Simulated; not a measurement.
# VCuPt in the AlB2 type: phonon-mediated transition temperature

Wanted: λ, ω_log and Tc of VCuPt in the AlB2 type. The cell shown first is a relaxed one, from steps not shown here.

Program: an electronic-structure code. Level of theory: DFT LDA, scalar-relativistic, plane waves, PAW; PAW set soft_1. Results are calculated unless marked as measured.

The structure was built from a prototype and need not be the compound's stable phase.

**1. The cell after earlier relaxation steps**

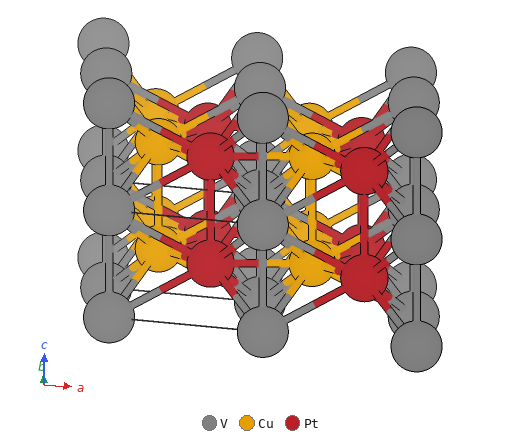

The starting structure, seen from a free direction (vanadium grey, copper orange, platinum red). 2×2×2 cells are drawn. Some periodic images of atoms are drawn too.

Coordinates:

```cif
data_structure
_symmetry_space_group_name_H-M 'P 1'
_symmetry_Int_Tables_number 1
_cell_length_a 4.1743
_cell_length_b 4.1743
_cell_length_c 2.5754
_cell_angle_alpha 90.000
_cell_angle_beta 90.000
_cell_angle_gamma 120.000
_cell_volume 38.86
loop_
_atom_site_label
_atom_site_type_symbol
_atom_site_fract_x
_atom_site_fract_y
_atom_site_fract_z
_atom_site_occupancy
V1 V 0.00000 0.00000 0.00000 1
Cu2 Cu 0.33333 0.66667 0.50000 1
Pt3 Pt 0.66667 0.33333 0.50000 1
```

**2. Electron–phonon run: q 3×3×3, k 6×6×9, scattering 12×12×12**

The run that gives the couplings also evaluates McMillan's and Allen and Dynes's formulas and, where asked, the Eliashberg equations, over a range of μ*.

input.yaml reads:

```yaml
crystal:
  lattice:
    - [4.1742944879, 0.0, 0.0]
    - [-2.0871472439, 3.6150450694, 0.0]
    - [0.0, 0.0, 2.5754309173]
  atoms:
    - { symbol: V, position: [0.0, 0.0, 0.0] }
    - { symbol: Cu, position: [0.3333333333, 0.6666666667, 0.5] }
    - { symbol: Pt, position: [0.6666666667, 0.3333333333, 0.5] }
kpoints:
  mp_grid: { grid: [6, 6, 9] }
hamiltonian:
  xc: lda
  pseudopotentials: { kind: paw, paw: { folder: soft_1 }, xc_functional: pbe }
scf:
  occupations: { method: methfessel_paxton, width: 0.2 }
output:
  eigenvalues: true
phonons:
  method: dfpt
  qmesh: [3, 3, 3]
  temperatures: { t_max: 1000, t_step: 50 }
  qpath:
    path:
      - [[0.0, 0.0, 0.0], [0.5, 0.0, 0.0], [0.33333333, 0.33333333, 0.0], [0.0, 0.0, 0.0], [0.0, 0.0, 0.5], [0.5, 0.0, 0.5], [0.33333333, 0.33333333, 0.5], [0.0, 0.0, 0.5]]
      - [[0.5, 0.0, 0.5], [0.5, 0.0, 0.0]]
      - [[0.33333333, 0.33333333, 0.5], [0.33333333, 0.33333333, 0.0]]
    npoints: 10
  electrical_resistivity:
    mesh: [12, 12, 12]
    temperatures: [20.0, 50.0, 77.0, 100.0, 150.0, 200.0, 300.0, 400.0, 600.0, 800.0]
  superconductivity: { mesh: [12, 12, 12] }
```

On the command line:

```sh
$ dft run input.yaml --threads 4 --pin off --max-ram 12288MiB --backend cpu --events-out ev --progress --plain --runs-dir out
```

Numbers of over 12 decimals in the logs are rounded to 6 here.

The program printed:

```text
Warning: phonons: the dynamical matrix that this run interpolates holds no multipole term above the dipole-dipole one, and a site of this crystal is no centre of inversion, so its interpolated transverse optical and acoustic branches and sound speeds can stay off near Gamma, and the density of states and the thermodynamics with them. What a run solves at a wave vector of phonons.qpoints, Gamma apart, where the deck admits one, is free of this, and under fd what a larger phonons.supercell samples
Engine: dft, aarch64-unknown-linux-gnu
Pseudopotentials: kind: paw
Pseudopotential: V, paw, valence charge 13, recommended cutoff 420 eV (normal), soft_1/V.paw
Pseudopotential: Cu, paw, valence charge 19, recommended cutoff 420 eV (normal), soft_1/Cu.paw
Pseudopotential: Pt, paw, valence charge 18, recommended cutoff 420 eV (normal), soft_1/Pt.paw
Functional definition: SPW92
  exchange = slater_x
  correlation = pw_c
Crystal: 3 atoms, lattice volume = 38.864 Å³
Basis set: ecut = 420 eV, 747 PW (Γ), exchange–correlation on 60×60×36 points (8 copies of the dense FFT grid, shifted against one another)
Bands: 30, of which v1, the nominal top of the filled ones, is band 25 counted from 1 (24 counted from 0)
Symmetry: 12 space group operations
k-points: 35 of 324 (time reversal used)
Non-local potential: V, projectors of the file, l = 0: 3, l = 1: 2, l = 2: 3, l = 3: 1
Non-local potential: Cu, projectors of the file, l = 0: 3, l = 1: 2, l = 2: 3, l = 3: 1
Non-local potential: Pt, projectors of the file, l = 0: 3, l = 1: 2, l = 2: 2, l = 3: 1
PAW form: soft (Blöchl's): semilocal exchange-correlation on the pseudo side does not see the compensation charge
PAW frozen core: V, regenerated for the run's functional, and the local potential with it (the file was generated under x = pbe(κ = 0.804, μ = 0.219515), c = pbe(β = 0.066725))
PAW frozen core: Cu, regenerated for the run's functional, and the local potential with it (the file was generated under x = pbe(κ = 0.804, μ = 0.219515), c = pbe(β = 0.066725))
PAW frozen core: Pt, regenerated for the run's functional, and the local potential with it (the file was generated under x = pbe(κ = 0.804, μ = 0.219515), c = pbe(β = 0.066725))
PAW one-centre angular grid: V, 590 points (default); XC on 64 Gauss nodes
PAW one-centre angular grid: Cu, 590 points (default); XC on 64 Gauss nodes
PAW one-centre angular grid: Pt, 590 points (default); XC on 64 Gauss nodes
Initial density: superposition of atomic densities (chi_scale 0.1, normalization cell, long waves kept (reshape's long-wave potential 0.00 eV rms))
Initial wavefunctions: pseudopotential atomic-orbital guess
Functional: x = slater, c = lda
SCF iter   1: F=—  HF=-21675.638631 eV  |F-HF|=—  |Δ(HF+E_count)|=         —  Δρ=5.87e-1  dr2=2.03e2  ethr=3.10e-3  ⟨swp⟩=4.0  Hψ=3295  notcnv=0
preconditioner: auto → none  [metal: Δε(μ)=0.056 eV  Ē_g=4.942 eV  σ=0.200 eV  W_gap=0.23  n_scr=8 (ndim 8)  ℏωp=30.4 eV  f_vac=0.000  D(μ)=3.59/eV (n_scr^D=44)  sad-step TF]
SCF iter   2: F=—  HF=-21669.847423 eV  |F-HF|=—  |Δ(HF+E_count)|=    5.79e0  S|Δr|=    0.00e0  Δρ=4.20e-1  dr2=1.22e2  ethr=3.10e-3  ⟨swp⟩=2.0  Hψ=2296  notcnv=0
SCF iter   3: F=—  HF=-21664.194536 eV  |F-HF|=—  |Δ(HF+E_count)|=    5.65e0  S|Δr|=    0.00e0  Δρ=1.61e-1  dr2=9.71e0  ethr=3.10e-3  ⟨swp⟩=2.7  Hψ=2228  notcnv=0
SCF iter   4: F=—  HF=-21663.145385 eV  |F-HF|=—  |Δ(HF+E_count)|=    1.05e0  S|Δr|=    0.00e0  Δρ=2.91e-2  dr2=4.31e-1  ethr=3.10e-3  ⟨swp⟩=2.1  Hψ=2279  notcnv=0  defer=1
SCF iter   5: F=—  HF=-21663.128238 eV  |F-HF|=—  |Δ(HF+E_count)|=   1.71e-2  S|Δr|=    0.00e0  Δρ=1.17e-2  dr2=7.97e-2  ethr=8.62e-4  ⟨swp⟩=2.2  Hψ=1597  notcnv=0  defer=1
SCF iter   6: F=—  HF=-21663.118369 eV  |F-HF|=—  |Δ(HF+E_count)|=   9.87e-3  S|Δr|=    0.00e0  Δρ=3.02e-3  dr2=5.18e-3  ethr=1.59e-4  ⟨swp⟩=1.5  Hψ=1397  notcnv=0  defer=1
SCF iter   7: F=—  HF=-21663.117987 eV  |F-HF|=—  |Δ(HF+E_count)|=   3.82e-4  S|Δr|=    0.00e0  Δρ=1.68e-3  dr2=1.27e-3  ethr=1.04e-5  ⟨swp⟩=2.0  Hψ=1461  notcnv=0  defer=1
SCF iter   8: F=—  HF=-21663.117839 eV  |F-HF|=—  |Δ(HF+E_count)|=   1.48e-4  S|Δr|=    0.00e0  Δρ=3.98e-4  dr2=9.44e-5  ethr=2.54e-6  ⟨swp⟩=1.8  Hψ=1099  notcnv=0  defer=1
SCF iter   9: F=—  HF=-21663.117831 eV  |F-HF|=—  |Δ(HF+E_count)|=   8.09e-6  S|Δr|=    0.00e0  Δρ=8.39e-5  dr2=4.40e-6  ethr=1.89e-7  ⟨swp⟩=1.5  Hψ=1073  notcnv=0  defer=1
SCF iter  10: F=—  HF=-21663.117831 eV  |F-HF|=—  |Δ(HF+E_count)|=   4.43e-7  S|Δr|=    0.00e0  Δρ=2.04e-5  dr2=2.69e-7  ethr=8.80e-9  ⟨swp⟩=1.6  Hψ=1095  notcnv=0  defer=1
[...]
the search or the solves at the SCF's close seem to have found levels that the self-consistency loop had missed (the run counts 1). By its estimate they hold under 1e-12 electrons; where the run keeps them, the occupations were computed again with them
SCF 1 converged in 13 iterations: F = -21663.117831 eV  dr2 = 1.23e-12
  greatest PAW one-centre occupation: 1.000 electrons in one spin orbital (limit 2), on the Cu atom at site 1 (counted from 0), in its partial waves of l = 0
Initial density: read from a saved state, or passed on in memory by an earlier SCF of this step, an earlier step, the calling program or the single point that the run made first
[...]
eigensolver tolerance schedule: the retry pair's looser diagonalisation over-reported the residual by 91129.85 of it (diagonalisation noise at an unbounded share of the residual, at the tolerance the schedule requests for it); recorded, not acted on — ethr = c·dr2/N_el stays at c = 1.0e-1
preconditioner: auto → none  [metal: Δε(μ)=0.020 eV  Ē_g=5.638 eV  σ=0.200 eV  W_gap=0.08  n_scr=8 (ndim 8)  ℏωp=30.4 eV  f_vac=0.000  D(μ)=2.26/eV (n_scr^D=26)]
[...]
SCF 2 converged in 6 iterations: F = -21663.117831 eV  dr2 = 5.02e-12
phonons: the bands overlap, so this run is a metal and interpolates without the dipole-dipole term. If the crystal is really an insulator or semiconductor, its LO-TO splitting is missing
NSCF: frozen V_eff on 35 k-points
NSCF: frozen V_eff on 65 k-points
DFPT response loops at q = (0, 0, 0) (fractional): preconditioner auto → Kerker (q_TF=auto, 2.845 Å⁻¹) (partly filled bands, converged f_vac=0.000); β = 1.00, the filter's whole step (`scf.mixing.beta` (0.50) is not read by the response loops under this deck's `scf.mixing.preconditioner`; to damp them name `kerker` or `kerker_dos`, under which they read `scf.mixing.beta`, and type it under 1.00, their step now; both keys bind the ground state too); Broyden in place of MSR1
NSCF: frozen V_eff on 234 k-points
[...]
200.00      2.3577e1              no      2.5770e1      2.5770e1      1.9190e1        2.5015e1          2.3224e1
    300.00      3.7018e1              no      4.0467e1      4.0467e1      3.0119e1        3.9244e1          3.6441e1
    400.00      5.0087e1              no      5.4815e1      5.4815e1      4.0632e1        5.3203e1          4.9299e1
    600.00      7.5671e1              no      8.3099e1      8.3099e1      6.0815e1        8.0887e1          7.4473e1
    800.00      1.0079e2              no      1.1112e2      1.1112e2      8.0132e1        1.0859e2          9.9180e1
  mean free path at 20 K (of a tensor a third of its trace): 728 nm by what each carries, 541 by the Fermi surface alone
  Hall coefficient in a weak field at 20 K (a third of the trace): 2.170e-10 m³/C (as a tensor it moves by 12.8 % between the two finest meshes); by each state's relaxation time: 2.188e-10 m³/C; by a constant relaxation time: 1.851e-10 m³/C
  mean free path at 50 K (of a tensor a third of its trace): 43.0 nm by what each carries, 34.6 by the Fermi surface alone
  Hall coefficient in a weak field at 50 K (a third of the trace): 2.279e-10 m³/C (as a tensor it moves by 15.3 % between the two finest meshes); by each state's relaxation time: 2.237e-10 m³/C; by a constant relaxation time: 1.849e-10 m³/C
  mean free path at 77 K (of a tensor a third of its trace): 16.3 nm by what each carries, 13.5 by the Fermi surface alone
  Hall coefficient in a weak field at 77 K (a third of the trace): 2.336e-10 m³/C (as a tensor it moves by 16.7 % between the two finest meshes); by each state's relaxation time: 2.233e-10 m³/C; by a constant relaxation time: 1.855e-10 m³/C
  mean free path at 100 K (of a tensor a third of its trace): 10.2 nm by what each carries, 8.55 by the Fermi surface alone
  Hall coefficient in a weak field at 100 K (a third of the trace): 2.337e-10 m³/C (as a tensor it moves by 16.8 % between the two finest meshes); by each state's relaxation time: 2.214e-10 m³/C; by a constant relaxation time: 1.859e-10 m³/C
  mean free path at 150 K (of a tensor a third of its trace): 5.61 nm by what each carries, 4.78 by the Fermi surface alone
  Hall coefficient in a weak field at 150 K (a third of the trace): 2.333e-10 m³/C (as a tensor it moves by 16.3 % between the two finest meshes); by each state's relaxation time: 2.198e-10 m³/C; by a constant relaxation time: 1.867e-10 m³/C
  mean free path at 200 K (of a tensor a third of its trace): 3.93 nm by what each carries, 3.37 by the Fermi surface alone
  Hall coefficient in a weak field at 200 K (a third of the trace): 2.344e-10 m³/C (as a tensor it moves by 15.7 % between the two finest meshes); by each state's relaxation time: 2.204e-10 m³/C; by a constant relaxation time: 1.874e-10 m³/C
  mean free path at 300 K (of a tensor a third of its trace): 2.50 nm by what each carries, 2.14 by the Fermi surface alone
  Hall coefficient in a weak field at 300 K (a third of the trace): 2.388e-10 m³/C (as a tensor it moves by 14.7 % between the two finest meshes); by each state's relaxation time: 2.240e-10 m³/C; by a constant relaxation time: 1.886e-10 m³/C
  mean free path at 400 K (of a tensor a third of its trace): 1.86 nm by what each carries, 1.58 by the Fermi surface alone
  Hall coefficient in a weak field at 400 K (a third of the trace): 2.443e-10 m³/C (as a tensor it moves by 14.0 % between the two finest meshes); by each state's relaxation time: 2.286e-10 m³/C; by a constant relaxation time: 1.895e-10 m³/C
  mean free path at 600 K (of a tensor a third of its trace): 1.25 nm by what each carries, 1.05 by the Fermi surface alone
  Hall coefficient in a weak field at 600 K (a third of the trace): 2.553e-10 m³/C (as a tensor it moves by 12.9 % between the two finest meshes); by each state's relaxation time: 2.384e-10 m³/C; by a constant relaxation time: 1.905e-10 m³/C
  mean free path at 800 K (of a tensor a third of its trace): 0.960 nm by what each carries, 0.788 by the Fermi surface alone
  Hall coefficient in a weak field at 800 K (a third of the trace): 2.626e-10 m³/C (as a tensor it moves by 12.1 % between the two finest meshes); by each state's relaxation time: 2.453e-10 m³/C; by a constant relaxation time: 1.899e-10 m³/C
  the resistivity times a path that all electrons share, by the Fermi surface of the deck's mesh alone (a third of the trace): 8.052e-16 Ω·m²
  not converged in the mesh (λ_tr; the resistivity at 20 K by 7.35 %; the resistivity at 50 K by 28.17 %; the resistivity at 77 K by 32.76 %; the resistivity at 100 K by 33.31 %; the resistivity at 150 K by 33.31 %; the resistivity at 200 K by 33.30 %; the resistivity at 300 K by 33.68 %; the resistivity at 400 K by 34.56 %; the resistivity at 600 K by 37.22 %; the resistivity at 800 K by 40.34 %): between neighbouri [...]
  vibrations of 27 cells: unjudged by the run; compare a larger repeat
  the changes of the potential over all sites missed a rigid shift's by 0.00 % (the site terms' by 0.02 %)
  at the force constants' own smearing the fine mesh and the k-points of their solves give squared frequencies that differ by 35.8 % of the larger at the most, at (0, 0, 0.3333)
--- Superconductivity: potentials and phonons of a 3×3×3 supercell ---
           mesh         λ    ħω_log (meV)  μ* declared at (meV)
       12×12×12    0.8685          13.732               16.790
          6×6×6    0.8747          13.810               16.700
          3×3×3    0.5856          11.432               15.347
  λ by the species' shares of the modes' patterns: V 0.4080, Cu 0.1838, Pt 0.2766
  with the Fermi level up to 36.0 meV (the hardest mode) off, states and modes as they are: density of states 1.1363 to 1.2560 /eV of one spin and cell, λ 0.8310 to 0.9061
  transition temperature on the deck's mesh (K), isotropic and anisotropic, restricted to the Fermi surface (FSR) and over the full bandwidth (FBW), and the last with the density of states resolved in a narrower window:
        μ*   McMillan   Allen–Dynes      iso. FSR      iso. FBW    aniso. FSR    aniso. FBW  narrow window
      0.08      9.794        10.378         9.891         9.884        10.727        10.716         10.718
      0.10      8.754         9.227         8.621         8.615         9.474         9.461          9.464
      0.12      7.746         8.127         7.435         7.429         8.300         8.287          8.290
      0.13      7.256         7.597         6.874         6.869         7.744         7.730          7.734
      0.14      6.776         7.081         6.336         6.330         7.208         7.195          7.199
      0.16      5.849         6.092         5.326         5.322         6.202         6.188          6.192
      0.20      4.152         4.300         3.589         3.586         4.452         4.439          4.443
  isotope coefficients −∂ln Tc/∂ln M under μ* = 0.13, the force constants as they are, of the isotropic transitions restricted to the Fermi surface and over the full bandwidth: V 0.236 and 0.236, Cu 0.069 and 0.069, Pt 0.127 and 0.127
  gaps at the Fermi level over the full bandwidth under μ* = 0.1, 2.365 K: 0.803 to 1.959 meV
  gaps at the Fermi level over the full bandwidth under μ* = 0.13, 1.933 K: 0.584 to 1.604 meV
  gaps at the Fermi level over the full bandwidth under μ* = 0.16, 1.547 K: 0.404 to 1.290 meV
  not converged in the mesh (the transition temperature): between neighbouring meshes, the two finest first, λ moves by 0.72 % and 33.06 % and the anisotropic transition temperature over the full bandwidth at μ* = 0.13 by 5.85 % and 75.34 %; converged means that the two finest part by at most 2.00 % and 5.00 %
  vibrations of 27 cells: unjudged by the run; compare a larger repeat
  the changes of the potential over all sites missed a rigid shift's by 0.00 % (the site terms' by 0.02 %)
  at the force constants' own smearing the fine mesh and the k-points of their solves give squared frequencies that differ by 35.8 % of the larger at the most, at (0, 0, 0.3333)
[key lines of the parts left out:]
SCF converged after 13 iterations
Free energy (F): -21663.117831 eV
Fermi energy:    19.757925 eV
```

The job ended after 16 min (4 threads of Arm Neoverse V1, shared host; peak memory 6 GiB; 62 min of CPU time).

The column dr2 measures how far the density is from self-consistency, as an energy; F and HF (Harris–Foulkes) agree once it is small.

This run has no spin polarisation, although V can carry a moment.

Numbers from this step:

- volume per atom: 12.95 Å³/atom
- metallic on mesh: yes
- gap on the k-mesh: 0 eV
- zero point energy: 0.09246 eV/cell
- share of imaginary modes in the plain interpolation between solved wavevectors: 0
- highest frequency, solved or plainly interpolated: 289.6 cm⁻¹
- Debye temperature (second moment): 338 K
- resistivity at 300 K: 37.02 μΩ cm, mean of the axes
- coupling constant λ: 0.8685
- density of states at the Fermi level: 1.195 states/eV a spin and cell
- log mean phonon energy ħω_log: 13.73 meV
- transport coupling constant λ_tr: 0.8034, 0.8034, 1.201 (xx, yy, zz)
- Drude plasma energy: 4.762, 4.762, 6.367 eV (xx, yy, zz)
- resistivity times mean free path: 9.366, 9.366, 5.425 × 10⁻¹⁶ Ω m² (xx, yy, zz)
- second-moment phonon energy ħω₂: 16.79 meV

Transition temperatures:

```
  μ*  McMillan Tc (K)  Allen–Dynes Tc (K)  isotropic Fermi-surface Tc (K)  isotropic full bandwidth Tc (K)  anisotropic Fermi-surface Tc (K)  anisotropic full bandwidth Tc (K)  anisotropic narrow window Tc (K)
0.08             9.79                10.4                            9.89                             9.88                              10.7                               10.7                              10.7
 0.1             8.75                9.23                            8.62                             8.62                              9.47                               9.46                              9.46
0.12             7.75                8.13                            7.44                             7.43                               8.3                               8.29                              8.29
0.13             7.26                 7.6                            6.87                             6.87                              7.74                               7.73                              7.73
0.14             6.78                7.08                            6.34                             6.33                              7.21                               7.19                               7.2
0.16             5.85                6.09                            5.33                             5.32                               6.2                               6.19                              6.19
 0.2             4.15                 4.3                            3.59                             3.59                              4.45                               4.44                              4.44
```

(Continued in part 2 of 2.)

[Logs are printed without paths, hosts, clocks, repeated set-up lines and the standing remarks that a program may print on its own settings, such as how far it seeks lower states.]

[Hosts, paths, dates, database ids (printed as entryN), source tags and the programs' standing remarks are cut or masked in the printed files.]
